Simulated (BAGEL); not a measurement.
**One shape, several levels: doublet C3H4ClF+**

Wanted: a comparison of 6 runs (UHF/STO-3G, UHF/3-21G, ROHF/6-31G*, UHF/6-31G*, ROHF/def2-SVP, UHF/def2-SVP) of doublet C3H4ClF+. 

The results are computed with BAGEL 1.2.2.

### Step 1. The molecule

C3H4ClF+: 9 atoms, total charge +1, spin state doublet. As SMILES of the parent species, `C/C=C(\F)Cl`. The shape is that of a GFN2-xTB optimisation. That shape belongs to the parent species and isn't relaxed for this state.

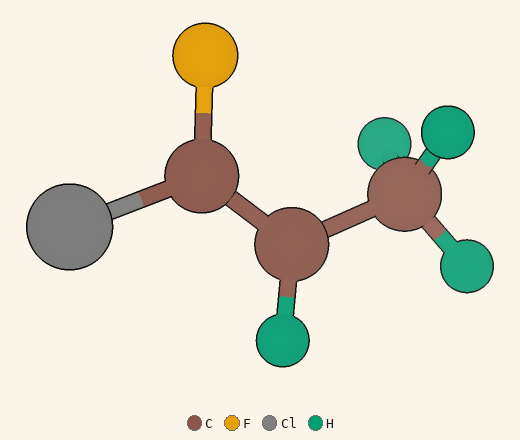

Viewed from a chosen angle; carbon brown, fluorine amber, chlorine grey, hydrogen teal.

### Step 2. A single-point energy at UHF/STO-3G (density fitting with qzvpp-jkfit) (run 1)

File input.json:

```json
{ "bagel": [

{
  "title": "molecule",
  "basis": "sto-3g",
  "df_basis": "qzvpp-jkfit",
  "angstrom": true,
  "geometry": [
    { "atom": "C", "xyz": [      -0.378600,      -1.137660,       0.096920 ] },
    { "atom": "C", "xyz": [      -0.214320,       0.320190,       0.393790 ] },
    { "atom": "C", "xyz": [       0.551400,       1.119930,      -0.328600 ] },
    { "atom": "F", "xyz": [       1.244240,       0.676980,      -1.389110 ] },
    { "atom": "Cl", "xyz": [       0.788830,       2.799320,      -0.050830 ] },
    { "atom": "H", "xyz": [      -1.026970,      -1.602160,       0.832240 ] },
    { "atom": "H", "xyz": [       0.586730,      -1.641030,       0.107100 ] },
    { "atom": "H", "xyz": [      -0.809360,      -1.279000,      -0.893070 ] },
    { "atom": "H", "xyz": [      -0.741940,       0.743440,       1.231570 ] }
  ]
},

{ "title": "uhf", "charge": 1, "nopen": 1 },

{ "title": "print", "file": "orbitals.molden", "orbitals": true }

]}
```

On the command line:

```sh
$ BAGEL_NUM_THREADS=1 BAGEL input.json > input.out
```

The log of the run:

```text
* using 1 threads per process

  ===============================================================
  ===============================================================

  *** Geometry ***

  { "atom" : "C", "xyz" : [     -0.715450,     -2.149866,      0.183152 ] },
  { "atom" : "C", "xyz" : [     -0.405006,      0.605071,      0.744155 ] },
  { "atom" : "C", "xyz" : [      1.041995,      2.116361,     -0.620964 ] },
  { "atom" : "F", "xyz" : [      2.351273,      1.279307,     -2.625037 ] },
  { "atom" : "Cl", "xyz" : [      1.490673,      5.289948,     -0.096055 ] },
  { "atom" : "H", "xyz" : [     -1.940692,     -3.027644,      1.572706 ] },
  { "atom" : "H", "xyz" : [      1.108759,     -3.101097,      0.202390 ] },
  { "atom" : "H", "xyz" : [     -1.529469,     -2.416960,     -1.687658 ] },
  { "atom" : "H", "xyz" : [     -1.402063,      1.404898,      2.327330 ] },

  Number of auxiliary basis functions:      502

  Since a DF basis is specified, we compute 2- and 3-index integrals:
    o Being stored without compression. Storage requirement is 0.004 GB

  Number of basis functions:       33
  Number of electrons      :       48

    * METHOD: MOLECULE                             0.16

  *** Open-shell HF ***

  === Nuclear Repulsion ===
   213.4555838081

      * DIIS with orbital gradients will be used.

  === UHF iteration (sto-3g) ===
      0       -666.63502116          0.04678296           0.04
      1       -666.80471565          0.02325899           0.04
      2       -666.83849685          0.01064288           0.04
      3       -666.84669775          0.00121602           0.04
      4       -666.84710770          0.00035211           0.04
      5       -666.84715649          0.00015916           0.04
      6       -666.84717611          0.00005544           0.04
      7       -666.84717939          0.00002911           0.04
      8       -666.84718083          0.00001021           0.04
      9       -666.84718104          0.00000549           0.04
     10       -666.84718111          0.00000336           0.04
     11       -666.84718113          0.00000129           0.04
     12       -666.84718113          0.00000053           0.04
     13       -666.84718113          0.00000022           0.04
     14       -666.84718113          0.00000014           0.07
     15       -666.84718113          0.00000009           0.04
     16       -666.84718114          0.00000004           0.04
     17       -666.84718113          0.00000002           0.04
     18       -666.84718114          0.00000001           0.04
    * SCF iteration converged.

    * S^2 (UHF) is 0.7557

    * Permanent dipole moment:
           (    0.694403,     1.142070,    -0.502669) a.u.

    * METHOD: UHF                                  0.89

    * METHOD: PRINT                                0.00

  ===============================================================
```

Wall time 1.3 s (1 thread of Arm Neoverse V2, shared host); peak memory 0.081 GiB.

### Step 3. A single-point energy at UHF/3-21G (density fitting with qzvpp-jkfit) (run 2)

File input.json:

```json
{ "bagel" : [

{
  "title" : "molecule",
  "basis" : "3-21g",
  "df_basis" : "qzvpp-jkfit",
  "angstrom" : "true",
  "geometry" : [
    { "atom" : "C", "xyz" : [      -0.378600,      -1.137660,       0.096920 ] },
    { "atom" : "C", "xyz" : [      -0.214320,       0.320190,       0.393790 ] },
    { "atom" : "C", "xyz" : [       0.551400,       1.119930,      -0.328600 ] },
    { "atom" : "F", "xyz" : [       1.244240,       0.676980,      -1.389110 ] },
    { "atom" : "Cl", "xyz" : [       0.788830,       2.799320,      -0.050830 ] },
    { "atom" : "H", "xyz" : [      -1.026970,      -1.602160,       0.832240 ] },
    { "atom" : "H", "xyz" : [       0.586730,      -1.641030,       0.107100 ] },
    { "atom" : "H", "xyz" : [      -0.809360,      -1.279000,      -0.893070 ] },
    { "atom" : "H", "xyz" : [      -0.741940,       0.743440,       1.231570 ] }
  ]
},

{ "title" : "uhf", "charge" : 1, "nopen" : 1 },

{ "title" : "print", "file" : "orbitals.molden", "orbitals" : "true" }

]}
```

On the command line:

```sh
$ BAGEL_NUM_THREADS=1 BAGEL input.json > input.out
```

The log of the run:

```text
* using 1 threads per process

  ===============================================================
  ===============================================================

  *** Geometry ***

  { "atom" : "C", "xyz" : [     -0.715450,     -2.149866,      0.183152 ] },
  { "atom" : "C", "xyz" : [     -0.405006,      0.605071,      0.744155 ] },
  { "atom" : "C", "xyz" : [      1.041995,      2.116361,     -0.620964 ] },
  { "atom" : "F", "xyz" : [      2.351273,      1.279307,     -2.625037 ] },
  { "atom" : "Cl", "xyz" : [      1.490673,      5.289948,     -0.096055 ] },
  { "atom" : "H", "xyz" : [     -1.940692,     -3.027644,      1.572706 ] },
  { "atom" : "H", "xyz" : [      1.108759,     -3.101097,      0.202390 ] },
  { "atom" : "H", "xyz" : [     -1.529469,     -2.416960,     -1.687658 ] },
  { "atom" : "H", "xyz" : [     -1.402063,      1.404898,      2.327330 ] },

  Number of auxiliary basis functions:      502

  Since a DF basis is specified, we compute 2- and 3-index integrals:
    o Being stored without compression. Storage requirement is 0.013 GB

  Number of basis functions:       57
  Number of electrons      :       48

    * METHOD: MOLECULE                             0.17

  *** Open-shell HF ***

  === Nuclear Repulsion ===
   213.4555838081

      * DIIS with orbital gradients will be used.

  === UHF iteration (3-21g) ===
      0       -670.94198295          0.04550965           0.08
      1       -671.05615627          0.02999416           0.08
      2       -671.09065587          0.01953814           0.08
      3       -671.11290145          0.00162216           0.08
      4       -671.11363587          0.00076958           0.08
      5       -671.11383064          0.00034323           0.08
[... 15 lines of this table left out ...]
     21       -671.11395785          0.00000001           0.08
     22       -671.11395785          0.00000000           0.08
    * SCF iteration converged.

    * S^2 (UHF) is 0.7550

    * Permanent dipole moment:
           (    0.998700,     1.039408,    -0.935428) a.u.

    * METHOD: UHF                                  1.91

    * METHOD: PRINT                                0.01

  ===============================================================
```

Run time: 2.3 s. Hardware: 1 thread of Arm Neoverse V2, shared host; peak memory 0.09 GiB.

Run 3 isn't shown in full; the table further down has it.

### Step 4. The energy at UHF/6-31G(d) (density fitting with qzvpp-jkfit, spherical functions) (run 4)

File hf.json:

```json
{ "bagel": [

{
  "title": "molecule",
  "basis": "6-31gs.json",
  "df_basis": "qzvpp-jkfit",
  "angstrom": true,
  "geometry": [
    { "atom": "C", "xyz": [      -0.378600,      -1.137660,       0.096920 ] },
    { "atom": "C", "xyz": [      -0.214320,       0.320190,       0.393790 ] },
    { "atom": "C", "xyz": [       0.551400,       1.119930,      -0.328600 ] },
    { "atom": "F", "xyz": [       1.244240,       0.676980,      -1.389110 ] },
    { "atom": "Cl", "xyz": [       0.788830,       2.799320,      -0.050830 ] },
    { "atom": "H", "xyz": [      -1.026970,      -1.602160,       0.832240 ] },
    { "atom": "H", "xyz": [       0.586730,      -1.641030,       0.107100 ] },
    { "atom": "H", "xyz": [      -0.809360,      -1.279000,      -0.893070 ] },
    { "atom": "H", "xyz": [      -0.741940,       0.743440,       1.231570 ] }
  ]
},

{
  "title": "uhf",
  "charge": 1,
  "nopen": 1
},

{
  "title": "print",
  "file": "orbitals.molden",
  "orbitals": true
}

]}
```

The basis set 6-31G* is read from a file made from the Basis Set Exchange's data (not shown).

On the command line:

```sh
$ BAGEL_NUM_THREADS=1 BAGEL hf.json > hf.out
```

The log of the run:

```text
* using 1 threads per process

  ===============================================================
  ===============================================================

  *** Geometry ***

  { "atom" : "C", "xyz" : [     -0.715450,     -2.149866,      0.183152 ] },
  { "atom" : "C", "xyz" : [     -0.405006,      0.605071,      0.744155 ] },
  { "atom" : "C", "xyz" : [      1.041995,      2.116361,     -0.620964 ] },
  { "atom" : "F", "xyz" : [      2.351273,      1.279307,     -2.625037 ] },
  { "atom" : "Cl", "xyz" : [      1.490673,      5.289948,     -0.096055 ] },
  { "atom" : "H", "xyz" : [     -1.940692,     -3.027644,      1.572706 ] },
  { "atom" : "H", "xyz" : [      1.108759,     -3.101097,      0.202390 ] },
  { "atom" : "H", "xyz" : [     -1.529469,     -2.416960,     -1.687658 ] },
  { "atom" : "H", "xyz" : [     -1.402063,      1.404898,      2.327330 ] },

  Number of auxiliary basis functions:      502

  Since a DF basis is specified, we compute 2- and 3-index integrals:
    o Being stored without compression. Storage requirement is 0.027 GB

  Number of basis functions:       82
  Number of electrons      :       48

    * METHOD: MOLECULE                             0.23

  *** Open-shell HF ***

  === Nuclear Repulsion ===
   213.4555838081

      * DIIS with orbital gradients will be used.

  === UHF iteration (6-31gs.json) ===
      0       -674.30819345          0.03754236           0.12
      1       -674.42420311          0.02555376           0.12
      2       -674.46356912          0.01741715           0.12
      3       -674.49543385          0.00141834           0.12
      4       -674.49641529          0.00053802           0.13
      5       -674.49657626          0.00027025           0.12
      6       -674.49667385          0.00009846           0.12
      7       -674.49669459          0.00005673           0.12
      8       -674.49670305          0.00003089           0.12
      9       -674.49670632          0.00001129           0.12
     10       -674.49670669          0.00000461           0.12
     11       -674.49670675          0.00000271           0.12
     12       -674.49670676          0.00000160           0.12
     13       -674.49670677          0.00000089           0.13
     14       -674.49670677          0.00000044           0.12
     15       -674.49670677          0.00000021           0.13
     16       -674.49670677          0.00000014           0.12
     17       -674.49670677          0.00000008           0.12
     18       -674.49670677          0.00000005           0.12
     19       -674.49670677          0.00000002           0.12
     20       -674.49670677          0.00000001           0.12
     21       -674.49670677          0.00000001           0.13
    * SCF iteration converged.

    * S^2 (UHF) is 0.7561

    * Permanent dipole moment:
           (    0.906814,     0.903482,    -0.864107) a.u.

    * METHOD: UHF                                  2.87

    * METHOD: PRINT                                0.01

  ===============================================================
```

Run time: 3.6 s. Hardware: 1 thread of Arm Neoverse V2, shared host; peak memory 0.12 GiB.

Run 5 isn't shown in full; the table further down has it.

### Step 5. A single-point energy at UHF/def2-SVP (density fitting with qzvpp-jkfit) (run 6)

File input.json:

```json
{ "bagel": [

{
  "title": "molecule",
  "basis": "svp",
  "df_basis": "qzvpp-jkfit",
  "angstrom": true,
  "geometry": [
    { "atom": "C", "xyz": [      -0.378600,      -1.137660,       0.096920 ] },
    { "atom": "C", "xyz": [      -0.214320,       0.320190,       0.393790 ] },
    { "atom": "C", "xyz": [       0.551400,       1.119930,      -0.328600 ] },
    { "atom": "F", "xyz": [       1.244240,       0.676980,      -1.389110 ] },
    { "atom": "Cl", "xyz": [       0.788830,       2.799320,      -0.050830 ] },
    { "atom": "H", "xyz": [      -1.026970,      -1.602160,       0.832240 ] },
    { "atom": "H", "xyz": [       0.586730,      -1.641030,       0.107100 ] },
    { "atom": "H", "xyz": [      -0.809360,      -1.279000,      -0.893070 ] },
    { "atom": "H", "xyz": [      -0.741940,       0.743440,       1.231570 ] }
  ]
},

{ "title": "uhf", "charge": 1, "nopen": 1 },

{ "title": "print", "file": "orbitals.molden", "orbitals": true }

]}
```

On the command line:

```sh
$ BAGEL_NUM_THREADS=1 BAGEL input.json > input.out
```

The log of the run:

```text
* using 1 threads per process

  ===============================================================
  ===============================================================

  *** Geometry ***

  { "atom" : "C", "xyz" : [     -0.715450,     -2.149866,      0.183152 ] },
  { "atom" : "C", "xyz" : [     -0.405006,      0.605071,      0.744155 ] },
  { "atom" : "C", "xyz" : [      1.041995,      2.116361,     -0.620964 ] },
  { "atom" : "F", "xyz" : [      2.351273,      1.279307,     -2.625037 ] },
  { "atom" : "Cl", "xyz" : [      1.490673,      5.289948,     -0.096055 ] },
  { "atom" : "H", "xyz" : [     -1.940692,     -3.027644,      1.572706 ] },
  { "atom" : "H", "xyz" : [      1.108759,     -3.101097,      0.202390 ] },
  { "atom" : "H", "xyz" : [     -1.529469,     -2.416960,     -1.687658 ] },
  { "atom" : "H", "xyz" : [     -1.402063,      1.404898,      2.327330 ] },

  Number of auxiliary basis functions:      502

  Since a DF basis is specified, we compute 2- and 3-index integrals:
    o Being stored without compression. Storage requirement is 0.035 GB

  Number of basis functions:       94
  Number of electrons      :       48

    * METHOD: MOLECULE                             0.23

  *** Open-shell HF ***

  === Nuclear Repulsion ===
   213.4555838081

      * DIIS with orbital gradients will be used.

  === UHF iteration (svp) ===
      0       -674.01470987          0.03152467           0.14
      1       -674.13694603          0.02020711           0.14
      2       -674.17320997          0.01355925           0.14
      3       -674.20003494          0.00132327           0.16
      4       -674.20117843          0.00062266           0.14
      5       -674.20143796          0.00028265           0.14
      6       -674.20161802          0.00011003           0.15
      7       -674.20165445          0.00006367           0.14
      8       -674.20167005          0.00003176           0.14
      9       -674.20167394          0.00001000           0.14
     10       -674.20167429          0.00000396           0.15
     11       -674.20167436          0.00000216           0.15
     12       -674.20167438          0.00000128           0.14
     13       -674.20167438          0.00000073           0.14
     14       -674.20167439          0.00000031           0.14
     15       -674.20167439          0.00000019           0.14
     16       -674.20167439          0.00000011           0.14
     17       -674.20167439          0.00000006           0.15
     18       -674.20167439          0.00000004           0.14
     19       -674.20167439          0.00000002           0.16
     20       -674.20167439          0.00000001           0.14
     21       -674.20167439          0.00000001           0.14
    * SCF iteration converged.

    * S^2 (UHF) is 0.7564

    * Permanent dipole moment:
           (    0.927887,     0.904989,    -0.890932) a.u.

    * METHOD: UHF                                  3.37

    * METHOD: PRINT                                0.02

  ===============================================================
```

Run time: 3.9 s. Hardware: 1 thread of Arm Neoverse V2, shared host; peak memory 0.14 GiB.

### Step 6. Overview of the runs

| run | level | energy (Eh) | ⟨S²⟩ | wall time |
| --- | --- | --- | --- | --- |
| 1 | UHF/STO-3G (density fitting with qzvpp-jkfit) | -666.847181 | 0.756 | 1.3 s |
| 2 | UHF/3-21G (density fitting with qzvpp-jkfit) | -671.113958 | 0.755 | 2.3 s |
| 3 | ROHF/6-31G* (density fitting with qzvpp-jkfit, spherical functions) | -674.494038 | 0.750 | 3 s |
| 4 | UHF/6-31G* (density fitting with qzvpp-jkfit, spherical functions) | -674.496707 | 0.756 | 3.6 s |
| 5 | ROHF/def2-SVP (density fitting with qzvpp-jkfit) | -674.198933 | 0.750 | 3.6 s |
| 6 | UHF/def2-SVP (density fitting with qzvpp-jkfit) | -674.201674 | 0.756 | 3.9 s |

### Step 7. Outcome

```
           quantity          value
run 6: total energy  -674.20167 Eh
        run 6: ⟨S²⟩          0.756
```

In run 1 the basis is minimal, so the values are rough. All runs together took 18 s, the longest 3.9 s.
